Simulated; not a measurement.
# Niobium, beta-Sn type under PBE: from relaxation to bulk modulus, part 2 of 2

The plan for niobium in the beta-Sn type structure: relax it, solve it on a dense k-mesh, switch on spin-orbit coupling, then scale the cell to 7 volumes from 88 to 112 % of the relaxed one and try a fit of the equation of state. The k-meshes are 13×13×9 for the relaxation; 21×21×11 for the dense run; 13×13×7 for spin-orbit coupling; 15×15×7 for the volumes.

DFT, PBE, plane waves (420 eV) with PAW, scalar-relativistic. The steps go on from the part before.

### Step 3. Dense single point

Contents of input.yaml:

```yaml
crystal:
  lattice:
    - [-1.9147282163, 1.9149474417, 1.3809154173]
    - [1.9149474417, -1.9147282163, 1.3809154173]
    - [3.4945033759, 3.4945033759, -1.3805139055]
  atoms:
    - { symbol: Nb, position: [8.80706e-05, 0.9999119294, 1.0] }
    - { symbol: Nb, position: [0.7499119294, 0.2500880706, 0.5] }
hamiltonian:
  xc: pbe
  pseudopotentials:
    kind: paw
    paw:
      Nb: "pseudopotentials/Nb.paw"
basis:
  ecutwfc: 420
  fft_grid_basis: typed
kpoints:
  mp_grid: { grid: [21, 21, 11], shift: [0, 0, 0] }
magnetization:
  spin_polarized: false
scf:
  occupations: { method: fermi_dirac, width: 0.1 }
```

Launch:

```bash
> dft run input.yaml --threads 1 --pin off --max-ram 3584MiB --backend cpu --events-out ev --progress --plain --runs-dir out
```

What it wrote, shortened:

```text
[...]
Pseudopotentials: kind: paw
Pseudopotential: Nb, paw, valence charge 13, recommended cutoff 420 eV (normal), <dir>
Functional definition: PBE
[...]
Crystal: 2 atoms, lattice volume = 36.962 Å³
Basis set: ecut = 420 eV, 729 PW (Γ)
Bands: 17, of which v1, the nominal top of the filled ones, is band 13 counted from 1 (12 counted from 0)
Symmetry: 4 space group operations
Space group: C2/c (ITA 15), of the structure as read, at distance tolerance 3.3e-5 Å
k-points: 1276 of 4851
[...]
SCF iter   1: F=—  HF=-9104.314472 eV  |F-HF|=—  |Δ(HF+E_count)|=         —  Δρ=3.58e-3  dr2=3.15e-3  ethr=1.77e-3  ⟨swp⟩=5.1  Hψ=95089  notcnv=0
[...]
SCF iter   6: F=-9104.314117 eV  HF=-9104.314117 eV  |F-HF|=1.46e-11  |Δ(HF+E_count)|=   1.13e-9  Δρ=1.48e-6  dr2=3.24e-10  ethr=1.11e-10  ⟨swp⟩=1.0  Hψ=63687  notcnv=0
[...]
SCF converged after 6 iterations
Free energy (F): -9104.314117 eV
[...]
E sigma→0 (E₀):  -9104.276888 eV
Entropy (-TS):   -0.074457 eV (-37.228 meV/atom)
Fermi energy:    17.451184 eV
[...]
```

Wall time 42 s (1 thread of Intel Xeon Platinum 8259CL at 2.50GHz (Skylake/Cascade Lake), shared host); peak memory 1 GiB.

### Step 4. Spin-orbit coupling switched on

Edit input.yaml of step 3 so:

```diff
@@ -11,3 +11,3 @@
   pseudopotentials:
-    kind: paw
+    kind: paw_fr
     paw:
@@ -18,6 +18,12 @@
 kpoints:
-  mp_grid: { grid: [21, 21, 11], shift: [0, 0, 0] }
+  mp_grid: { grid: [13, 13, 7], shift: [0, 0, 0] }
 magnetization:
-  spin_polarized: false
+  noncollinear: true
+  spin_orbit: true
 scf:
   occupations: { method: fermi_dirac, width: 0.1 }
+output:
+  write_density: true
+  write_potential: true
+  elf: true
+  volumetric_format: npy
```

Launch:

```bash
> dft run input.yaml --threads 1 --pin off --max-ram 3584MiB --backend cpu --events-out ev --progress --plain --runs-dir out
```

What it wrote, shortened:

```text
[...]
Pseudopotentials: kind: paw_fr
Pseudopotential: Nb, paw_fr, valence charge 13, recommended cutoff 420 eV (normal), <dir>
Functional definition: PBE
[...]
non-collinear run that drives no moment, with spin-orbit: no starting moment large enough to seed its density (crystal.atoms[].spin), no starting occupations that ask for one, no magnetisation constraint and no magnetic field, so the semilocal B_xc is pinned to zero
Crystal: 2 atoms, lattice volume = 36.962 Å³
Basis set: ecut = 420 eV, 729 PW (Γ)
Bands: 34, of which v1, the nominal top of the filled ones, is band 26 counted from 1 (25 counted from 0)
Symmetry: 4 space group operations + 4 with time reversal
Magnetic group: BNS 15.86 (UNI 93), of the structure as read, at distance tolerance 3.3e-5 Å
k-points: 322 of 1183
Projection manifold: j_resolved (fully-relativistic pseudo-atomic orbitals)
[...]
SCF iter   1: F=—  HF=-9107.207933 eV  |F-HF|=—  |Δ(HF+E_count)|=         —  Δρ=7.74e-2  dr2=2.47e0  dr2_m=0.00e0 (ungated)  ethr=3.10e-3  |M|=0.00e0 ∫|m|=0.00e0 μB  |m|>n=0.0e0 m-floor=0.0e0 τ_xc=0.0e0  β_m=0.30  ⟨swp⟩=5.4  Hψ=26454  notcnv=0  defer=16
[...]
SCF iter   7: F=-9106.313814 eV  HF=-9106.313814 eV  |F-HF|=1.67e-10  |Δ(HF+E_count)|=   3.25e-8  Δρ=2.52e-6  dr2=1.17e-9  dr2_m=0.00e0 (ungated)  ethr=1.69e-10  |M|=0.00e0 ∫|m|=0.00e0 μB  |m|>n=0.0e0 m-floor=0.0e0 τ_xc=0.0e0  ⟨swp⟩=1.0  Hψ=13906  notcnv=0
[...]
SCF converged after 7 iterations
Magnetization: |M| = 0.0000 μB,  M = (+0.0000, +0.0000, +0.0000) μB
Absolute magnetization: 0.0000 μB (∫|m|)
  site 0: m = (+0.0000, +0.0000, +0.0000) μB, |m| = 0.0000 μB  (R = 1.14 Å)
  site 1: m = (+0.0000, +0.0000, +0.0000) μB, |m| = 0.0000 μB  (R = 1.14 Å)
Free energy (F): -9106.313814 eV
[...]
E sigma→0 (E₀):  -9106.275776 eV
Entropy (-TS):   -0.076075 eV (-38.038 meV/atom)
Fermi energy:    17.454048 eV
[...]
--- Band table (eV; the first three rows and the last of 322) ---
[...]
```

Run time: 84 s. Hardware: 1 thread of Intel Xeon Platinum 8259CL at 2.50GHz (Skylake/Cascade Lake), shared host; peak memory 0.9 GiB.

With and without spin-orbit coupling:

|  | scalar-relativistic | with spin-orbit coupling |
| --- | --- | --- |
| k-mesh | 21×21×11 | 13×13×7 |
| gap on the mesh | none (levels filled in part) | none (levels filled in part) |

The meshes differ, so small differences between the columns need not come from spin-orbit coupling.

Axes a, b and c in the maps are those of this run's conventional cell (a, b, c = 2.762, 5.416, 9.884 Å).

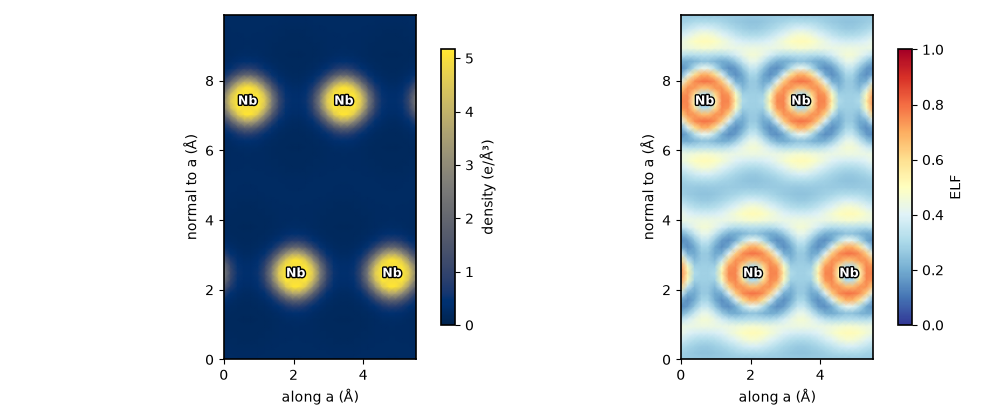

Density (left) and ELF (right) in a lattice plane of the grid's cell (edges 2.76 and 9.88 Å, at 0.250 of the third edge), which holds Nb. Only atoms in the plane are labelled. Both are smooth fields of the valence electrons: close to the nuclei they are not physical.

Maxima of ELF outside the ion cores: 0.54 between the atoms, 1.8 Å from Nb.

### Step 5. At 88 % of the relaxed volume

Contents of input.yaml:

```yaml
crystal:
  lattice:
    - [-1.8348533593, 1.8350634395, 1.3233091103]
    - [1.8350634395, -1.8348533593, 1.3233091103]
    - [3.3487265732, 3.3487265732, -1.322924348]
  atoms:
    - { symbol: Nb, position: [8.80706e-05, 0.9999119294, 1.0] }
    - { symbol: Nb, position: [0.7499119294, 0.2500880706, 0.5] }
hamiltonian:
  xc: pbe
  pseudopotentials:
    kind: paw
    paw:
      Nb: "pseudopotentials/Nb.paw"
basis:
  ecutwfc: 420
  fft_grid_basis: typed
kpoints:
  mp_grid: { grid: [15, 15, 7], shift: [0, 0, 0] }
magnetization:
  spin_polarized: false
scf:
  occupations: { method: fermi_dirac, width: 0.1 }
  lower_state_search: "off"
output:
  stress: true
```

Launch:

```bash
> dft run input.yaml --threads 1 --pin off --max-ram 3584MiB --backend cpu --events-out ev --progress --plain --runs-dir out
```

What it wrote, shortened:

```text
[...]
Pseudopotentials: kind: paw
Pseudopotential: Nb, paw, valence charge 13, recommended cutoff 420 eV (normal), <dir>
Functional definition: PBE
[...]
Crystal: 2 atoms, lattice volume = 32.527 Å³
Basis set: ecut = 420 eV, 635 PW (Γ)
Bands: 17, of which v1, the nominal top of the filled ones, is band 13 counted from 1 (12 counted from 0)
Symmetry: 4 space group operations
Space group: C2/c (ITA 15), of the structure as read, at distance tolerance 3.2e-5 Å
k-points: 424 of 1575
[...]
SCF iter   1: F=—  HF=-9103.976585 eV  |F-HF|=—  |Δ(HF+E_count)|=         —  Δρ=3.73e-3  dr2=2.60e-3  ethr=1.77e-3  ⟨swp⟩=5.1  Hψ=31843  notcnv=0
[...]
SCF iter   6: F=-9103.975928 eV  HF=-9103.975928 eV  |F-HF|=8.13e-10  |Δ(HF+E_count)|=   1.56e-8  Δρ=2.52e-6  dr2=1.27e-9  ethr=2.02e-10  ⟨swp⟩=2.0  Hψ=22695  notcnv=0
[...]
SCF converged after 6 iterations
Free energy (F): -9103.975928 eV
[...]
E sigma→0 (E₀):  -9103.943095 eV
Entropy (-TS):   -0.065666 eV (-32.833 meV/atom)
Fermi energy:    20.226603 eV
[...]
--- Stress (GPa, compression-positive) ---
       26.532531      -0.259154       0.016370
       -0.259154      26.532531       0.016370
        0.016370       0.016370      27.600219
  P = ⅓ Tr σ = 26.8884 GPa (268.884 kbar)
```

Run time: 19 s. Hardware: 1 thread of Intel Xeon Platinum 8259CL at 2.50GHz (Skylake/Cascade Lake), shared host; peak memory 0.64 GiB.

### Step 6. At 92 % of the relaxed volume

Edit input.yaml of step 5 so:

```diff
@@ -2,5 +2,5 @@
   lattice:
-    - [-1.8348533593, 1.8350634395, 1.3233091103]
-    - [1.8350634395, -1.8348533593, 1.3233091103]
-    - [3.3487265732, 3.3487265732, -1.322924348]
+    - [-1.8622432684, 1.8624564846, 1.3430629048]
+    - [1.8624564846, -1.8622432684, 1.3430629048]
+    - [3.3987149366, 3.3987149366, -1.3426723989]
   atoms:
@@ -26 +26,5 @@
   stress: true
+  write_density: true
+  write_potential: true
+  elf: true
+  volumetric_format: npy
```

Launch:

```bash
> dft run input.yaml --threads 1 --pin off --max-ram 3584MiB --backend cpu --events-out ev --progress --plain --runs-dir out
```

What it wrote, shortened:

```text
[...]
Pseudopotentials: kind: paw
Pseudopotential: Nb, paw, valence charge 13, recommended cutoff 420 eV (normal), <dir>
Functional definition: PBE
[...]
Crystal: 2 atoms, lattice volume = 34.005 Å³
Basis set: ecut = 420 eV, 653 PW (Γ)
Bands: 17, of which v1, the nominal top of the filled ones, is band 13 counted from 1 (12 counted from 0)
Symmetry: 4 space group operations
Space group: C2/c (ITA 15), of the structure as read, at distance tolerance 3.2e-5 Å
k-points: 424 of 1575
[...]
SCF iter   1: F=—  HF=-9104.173480 eV  |F-HF|=—  |Δ(HF+E_count)|=         —  Δρ=3.53e-3  dr2=2.58e-3  ethr=1.77e-3  ⟨swp⟩=5.1  Hψ=31722  notcnv=0
[...]
SCF iter   6: F=-9104.173049 eV  HF=-9104.173049 eV  |F-HF|=7.24e-10  |Δ(HF+E_count)|=   1.29e-8  Δρ=2.47e-6  dr2=1.26e-9  ethr=2.08e-10  ⟨swp⟩=4.9  Hψ=39774  notcnv=0
[...]
SCF converged after 6 iterations
Free energy (F): -9104.173049 eV
[...]
E sigma→0 (E₀):  -9104.138644 eV
Entropy (-TS):   -0.068809 eV (-34.405 meV/atom)
Fermi energy:    19.222233 eV
[...]
--- Stress (GPa, compression-positive) ---
       15.927549      -0.121483       0.018196
       -0.121483      15.927549       0.018196
        0.018196       0.018196      16.678906
  P = ⅓ Tr σ = 16.1780 GPa (161.780 kbar)
--- Band table (eV; the first three rows and the last of 424) ---
  k-point 0: bands = ["-35.2953", "-35.0223", "-12.1198", "-10.8275", "-10.5301", "-10.5231", "-10.2889", "-10.2837", "13.0210", "15.2168", "18.1707", "18.3066", "20.0412", "20.2486", "20.7622", "21.1835", "21.3265"]
[...]
```

Wall time 17 s (1 thread of Intel Xeon Platinum 8259CL at 2.50GHz (Skylake/Cascade Lake), shared host); peak memory 0.65 GiB.

### Step 7. At 96 % of the relaxed volume

Edit input.yaml of step 6 so:

```diff
@@ -2,5 +2,5 @@
   lattice:
-    - [-1.8622432684, 1.8624564846, 1.3430629048]
-    - [1.8624564846, -1.8622432684, 1.3430629048]
-    - [3.3987149366, 3.3987149366, -1.3426723989]
+    - [-1.8888503385, 1.889066601, 1.3622521103]
+    - [1.889066601, -1.8888503385, 1.3622521103]
+    - [3.4472745678, 3.4472745678, -1.361856025]
   atoms:
```

Launch:

```bash
> dft run input.yaml --threads 1 --pin off --max-ram 3584MiB --backend cpu --events-out ev --progress --plain --runs-dir out
```

What it wrote, shortened:

```text
[...]
Pseudopotentials: kind: paw
Pseudopotential: Nb, paw, valence charge 13, recommended cutoff 420 eV (normal), <dir>
Functional definition: PBE
[...]
Crystal: 2 atoms, lattice volume = 35.484 Å³
Basis set: ecut = 420 eV, 689 PW (Γ)
Bands: 17, of which v1, the nominal top of the filled ones, is band 13 counted from 1 (12 counted from 0)
Symmetry: 4 space group operations
Space group: C2/c (ITA 15), of the structure as read, at distance tolerance 3.3e-5 Å
k-points: 424 of 1575
[...]
SCF iter   1: F=—  HF=-9104.280571 eV  |F-HF|=—  |Δ(HF+E_count)|=         —  Δρ=3.52e-3  dr2=2.80e-3  ethr=1.77e-3  ⟨swp⟩=5.1  Hψ=31678  notcnv=0
[...]
SCF iter   6: F=-9104.280272 eV  HF=-9104.280272 eV  |F-HF|=2.22e-10  |Δ(HF+E_count)|=   4.83e-9  Δρ=1.90e-6  dr2=6.49e-10  ethr=1.60e-10  ⟨swp⟩=4.9  Hψ=40905  notcnv=0
[...]
SCF converged after 6 iterations
Free energy (F): -9104.280272 eV
[...]
E sigma→0 (E₀):  -9104.244279 eV
Entropy (-TS):   -0.071986 eV (-35.993 meV/atom)
Fermi energy:    18.299643 eV
[...]
--- Stress (GPa, compression-positive) ---
        7.184050       0.012143       0.019924
        0.012143       7.184050       0.019924
        0.019924       0.019924       7.657092
  P = ⅓ Tr σ = 7.3417 GPa (73.417 kbar)
--- Band table (eV; the first three rows and the last of 424) ---
  k-point 0: bands = ["-36.2419", "-36.0114", "-12.9710", "-11.8378", "-11.5755", "-11.5702", "-11.3521", "-11.3474", "12.1774", "14.4602", "17.3377", "17.4643", "19.1271", "19.3172", "19.7121", "20.2173", "20.3013"]
[...]
```

It took 22 s on 1 thread of Intel Xeon Platinum 8259CL at 2.50GHz (Skylake/Cascade Lake), shared host; peak memory 0.66 GiB.

### Step 8. At 100 % of the relaxed volume

Edit input.yaml of step 7 so:

```diff
@@ -2,5 +2,5 @@
   lattice:
-    - [-1.8888503385, 1.889066601, 1.3622521103]
-    - [1.889066601, -1.8888503385, 1.3622521103]
-    - [3.4472745678, 3.4472745678, -1.361856025]
+    - [-1.9147282163, 1.9149474417, 1.3809154173]
+    - [1.9149474417, -1.9147282163, 1.3809154173]
+    - [3.4945033759, 3.4945033759, -1.3805139055]
   atoms:
@@ -26,5 +26 @@
   stress: true
-  write_density: true
-  write_potential: true
-  elf: true
-  volumetric_format: npy
```

Launch:

```bash
> dft run input.yaml --threads 1 --pin off --max-ram 3584MiB --backend cpu --events-out ev --progress --plain --runs-dir out
```

What it wrote, shortened:

```text
[...]
Pseudopotentials: kind: paw
Pseudopotential: Nb, paw, valence charge 13, recommended cutoff 420 eV (normal), <dir>
Functional definition: PBE
[...]
Crystal: 2 atoms, lattice volume = 36.962 Å³
Basis set: ecut = 420 eV, 729 PW (Γ)
Bands: 17, of which v1, the nominal top of the filled ones, is band 13 counted from 1 (12 counted from 0)
Symmetry: 4 space group operations
Space group: C2/c (ITA 15), of the structure as read, at distance tolerance 3.3e-5 Å
k-points: 424 of 1575
[...]
SCF iter   1: F=—  HF=-9104.313641 eV  |F-HF|=—  |Δ(HF+E_count)|=         —  Δρ=3.63e-3  dr2=3.15e-3  ethr=1.77e-3  ⟨swp⟩=5.1  Hψ=31649  notcnv=0
[...]
SCF iter   6: F=-9104.313279 eV  HF=-9104.313279 eV  |F-HF|=4.91e-11  |Δ(HF+E_count)|=  9.31e-10  Δρ=1.53e-6  dr2=3.72e-10  ethr=1.13e-10  ⟨swp⟩=1.6  Hψ=22045  notcnv=0
[...]
SCF converged after 6 iterations
Free energy (F): -9104.313279 eV
[...]
E sigma→0 (E₀):  -9104.275626 eV
Entropy (-TS):   -0.075305 eV (-37.653 meV/atom)
Fermi energy:    17.449048 eV
[...]
--- Stress (GPa, compression-positive) ---
       -0.034429       0.132927       0.020527
        0.132927      -0.034429       0.020527
        0.020527       0.020527       0.201636
  P = ⅓ Tr σ = 0.0443 GPa (0.443 kbar)
```

It took 19 s on 1 thread of Intel Xeon Platinum 8259CL at 2.50GHz (Skylake/Cascade Lake), shared host; peak memory 0.66 GiB.

### Step 9. At 104 % of the relaxed volume

Edit input.yaml of step 8 so:

```diff
@@ -2,5 +2,5 @@
   lattice:
-    - [-1.9147282163, 1.9149474417, 1.3809154173]
-    - [1.9149474417, -1.9147282163, 1.3809154173]
-    - [3.4945033759, 3.4945033759, -1.3805139055]
+    - [-1.9399248981, 1.9401470084, 1.3990874409]
+    - [1.9401470084, -1.9399248981, 1.3990874409]
+    - [3.540488957, 3.540488957, -1.3986806455]
   atoms:
```

Launch:

```bash
> dft run input.yaml --threads 1 --pin off --max-ram 3584MiB --backend cpu --events-out ev --progress --plain --runs-dir out
```

What it wrote, shortened:

```text
[...]
Pseudopotentials: kind: paw
Pseudopotential: Nb, paw, valence charge 13, recommended cutoff 420 eV (normal), <dir>
Functional definition: PBE
[...]
Crystal: 2 atoms, lattice volume = 38.441 Å³
Basis set: ecut = 420 eV, 757 PW (Γ)
Bands: 17, of which v1, the nominal top of the filled ones, is band 13 counted from 1 (12 counted from 0)
Symmetry: 4 space group operations
Space group: C2/c (ITA 15), of the structure as read, at distance tolerance 3.4e-5 Å
k-points: 424 of 1575
[...]
SCF iter   1: F=—  HF=-9104.285215 eV  |F-HF|=—  |Δ(HF+E_count)|=         —  Δρ=3.76e-3  dr2=3.51e-3  ethr=1.77e-3  ⟨swp⟩=5.1  Hψ=31473  notcnv=0
[...]
SCF iter   6: F=-9104.284991 eV  HF=-9104.284991 eV  |F-HF|=2.33e-10  |Δ(HF+E_count)|=   2.33e-9  Δρ=1.89e-6  dr2=7.14e-10  ethr=1.20e-10  ⟨swp⟩=1.3  Hψ=22096  notcnv=0
[...]
SCF converged after 6 iterations
Free energy (F): -9104.284991 eV
[...]
E sigma→0 (E₀):  -9104.245599 eV
Entropy (-TS):   -0.078784 eV (-39.392 meV/atom)
Fermi energy:    16.662041 eV
[...]
--- Stress (GPa, compression-positive) ---
       -5.997165       0.233379       0.019771
        0.233379      -5.997165       0.019771
        0.019771       0.019771      -5.955503
  P = ⅓ Tr σ = -5.9833 GPa (-59.833 kbar)
```

Run time: 20 s. Hardware: 1 thread of Intel Xeon Platinum 8259CL at 2.50GHz (Skylake/Cascade Lake), shared host; peak memory 0.66 GiB.

### Step 10. At 108 % of the relaxed volume

Edit input.yaml of step 9 so:

```diff
@@ -2,5 +2,5 @@
   lattice:
-    - [-1.9399248981, 1.9401470084, 1.3990874409]
-    - [1.9401470084, -1.9399248981, 1.3990874409]
-    - [3.540488957, 3.540488957, -1.3986806455]
+    - [-1.9644835166, 1.9647084387, 1.4167992888]
+    - [1.9647084387, -1.9644835166, 1.4167992888]
+    - [3.585310031, 3.585310031, -1.4163873435]
   atoms:
@@ -26 +26,5 @@
   stress: true
+  write_density: true
+  write_potential: true
+  elf: true
+  volumetric_format: npy
```

Launch:

```bash
> dft run input.yaml --threads 1 --pin off --max-ram 3584MiB --backend cpu --events-out ev --progress --plain --runs-dir out
```

What it wrote, shortened:

```text
[...]
Pseudopotentials: kind: paw
Pseudopotential: Nb, paw, valence charge 13, recommended cutoff 420 eV (normal), <dir>
Functional definition: PBE
[...]
Crystal: 2 atoms, lattice volume = 39.919 Å³
Basis set: ecut = 420 eV, 781 PW (Γ)
Bands: 17, of which v1, the nominal top of the filled ones, is band 13 counted from 1 (12 counted from 0)
Symmetry: 4 space group operations
Space group: C2/c (ITA 15), of the structure as read, at distance tolerance 3.4e-5 Å
k-points: 424 of 1575
[...]
SCF iter   1: F=—  HF=-9104.206094 eV  |F-HF|=—  |Δ(HF+E_count)|=         —  Δρ=3.88e-3  dr2=3.83e-3  ethr=1.77e-3  ⟨swp⟩=5.0  Hψ=31378  notcnv=0
[...]
SCF iter   6: F=-9104.206090 eV  HF=-9104.206090 eV  |F-HF|=6.80e-10  |Δ(HF+E_count)|=   3.59e-9  Δρ=2.39e-6  dr2=1.45e-9  ethr=1.91e-10  ⟨swp⟩=4.7  Hψ=39524  notcnv=0
[...]
SCF converged after 6 iterations
Free energy (F): -9104.206090 eV
[...]
E sigma→0 (E₀):  -9104.164875 eV
Entropy (-TS):   -0.082429 eV (-41.214 meV/atom)
Fermi energy:    15.931597 eV
[...]
--- Stress (GPa, compression-positive) ---
      -10.919763       0.311964       0.017835
        0.311964     -10.919763       0.017835
        0.017835       0.017835     -11.033530
  P = ⅓ Tr σ = -10.9577 GPa (-109.577 kbar)
--- Band table (eV; the first three rows and the last of 424) ---
  k-point 0: bands = ["-38.7425", "-38.6002", "-15.2459", "-14.4688", "-14.2855", "-14.2831", "-14.1030", "-14.0994", "10.0726", "12.5097", "15.1692", "15.2762", "16.7450", "16.8939", "16.9960", "17.6996", "17.7183"]
[...]
```

Run time: 27 s. Hardware: 1 thread of Intel Xeon Platinum 8259CL at 2.50GHz (Skylake/Cascade Lake), shared host; peak memory 0.68 GiB.

### Step 11. At 112 % of the relaxed volume

Edit input.yaml of step 10 so:

```diff
@@ -2,5 +2,5 @@
   lattice:
-    - [-1.9644835166, 1.9647084387, 1.4167992888]
-    - [1.9647084387, -1.9644835166, 1.4167992888]
-    - [3.585310031, 3.585310031, -1.4163873435]
+    - [-1.988442994, 1.9886706593, 1.4340790319]
+    - [1.9886706593, -1.988442994, 1.4340790319]
+    - [3.6290376337, 3.6290376337, -1.4336620624]
   atoms:
@@ -26,5 +26 @@
   stress: true
-  write_density: true
-  write_potential: true
-  elf: true
-  volumetric_format: npy
```

Launch:

```bash
> dft run input.yaml --threads 1 --pin off --max-ram 3584MiB --backend cpu --events-out ev --progress --plain --runs-dir out
```

What it wrote, shortened:

```text
[...]
Pseudopotentials: kind: paw
Pseudopotential: Nb, paw, valence charge 13, recommended cutoff 420 eV (normal), <dir>
Functional definition: PBE
[...]
Crystal: 2 atoms, lattice volume = 41.398 Å³
Basis set: ecut = 420 eV, 809 PW (Γ)
Bands: 17, of which v1, the nominal top of the filled ones, is band 13 counted from 1 (12 counted from 0)
Symmetry: 4 space group operations
Space group: C2/c (ITA 15), of the structure as read, at distance tolerance 3.5e-5 Å
k-points: 424 of 1575
[...]
SCF iter   1: F=—  HF=-9104.085210 eV  |F-HF|=—  |Δ(HF+E_count)|=         —  Δρ=3.96e-3  dr2=4.08e-3  ethr=1.77e-3  ⟨swp⟩=5.0  Hψ=31204  notcnv=0
[...]
SCF iter   6: F=-9104.085456 eV  HF=-9104.085456 eV  |F-HF|=2.10e-9  |Δ(HF+E_count)|=   2.37e-8  Δρ=3.29e-6  dr2=3.41e-9  ethr=3.79e-10  ⟨swp⟩=2.0  Hψ=27000  notcnv=0
[...]
SCF converged after 6 iterations
Free energy (F): -9104.085456 eV
[...]
E sigma→0 (E₀):  -9104.042329 eV
Entropy (-TS):   -0.086253 eV (-43.127 meV/atom)
Fermi energy:    15.251767 eV
[...]
--- Stress (GPa, compression-positive) ---
      -14.975180       0.371481       0.015160
        0.371481     -14.975180       0.015160
        0.015160       0.015160     -15.213248
  P = ⅓ Tr σ = -15.0545 GPa (-150.545 kbar)
```

Wall time 21 s (1 thread of Intel Xeon Platinum 8259CL at 2.50GHz (Skylake/Cascade Lake), shared host); peak memory 0.69 GiB.

### Step 12. Energy and pressure against volume

The cell was scaled evenly, with its shape and the fractional positions fixed.

| V (Å³/atom) | E − E₀ (meV/atom) | P from the stress (GPa) | P from the fit (GPa) |
| --- | --- | --- | --- |
| 16.263 | 166.2 | 26.89 | 26.75 |
| 17.003 | 68.5 | 16.18 | 16.00 |
| 17.742 | 15.7 | 7.34 | 7.16 |
| 18.481 | 0.0 | 0.04 | -0.14 |
| 19.220 | 15.0 | -5.98 | -6.17 |
| 19.960 | 55.4 | -10.96 | -11.16 |
| 20.699 | 116.6 | -15.05 | -15.29 |

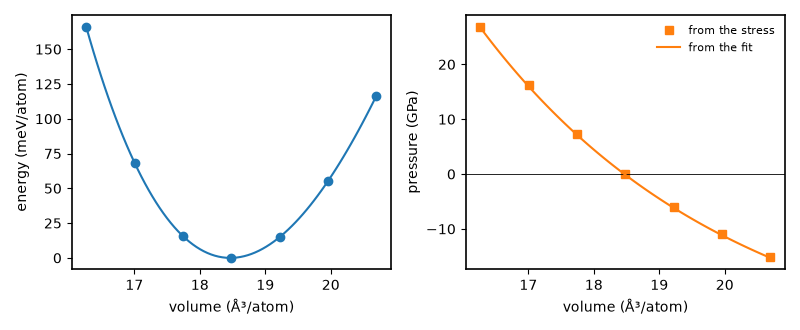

Energy and pressure against volume; the lines are the Birch-Murnaghan fit.

A third-order Birch-Murnaghan fit gives V₀ = 18.466 Å³/atom, B₀ = 166 GPa and B₀′ = 3.8; it misses no point by more than 0.03 meV/atom.

Fit and stress differ a little: one follows E(σ → 0), the other the smeared free energy.

### Step 13. What came out

The summary covers parts 1 to 2.

| quantity | value |
| --- | --- |
| space group (spins left aside) | Fddd (No. 70) |
| conventional cell | a = 2.762 Å, b = 5.416 Å, c = 9.884 Å |
| volume | 18.481 Å³/atom |
| shortest distance | 2.762 Å |
| gap on the mesh | none (levels filled in part) |
| relative to bcc | +146 meV/atom |
| V₀, B₀, B₀′ | 18.466 Å³/atom, 166 GPa, 3.8 |

**Reading.** The relaxation shrank the cell by 2.1 % in volume. What began as beta-Sn type has relaxed into Fddd. What follows belongs to that structure, not to the type named at the start. The mesh has less symmetry than the lattice, which may have let the distortion in. It lies 146 meV/atom above the element's reference form at the same level (bcc, from a run of its own). No gap shows: it is a metal or semimetal at this level. The total energy of the spin-orbit run lies -1.00 eV/atom from the scalar one, but the two kinds of run don't share a zero of energy: only differences within one kind count. B₀ comes out at 166 GPa; letting shape and positions relax at each volume could only lower it.
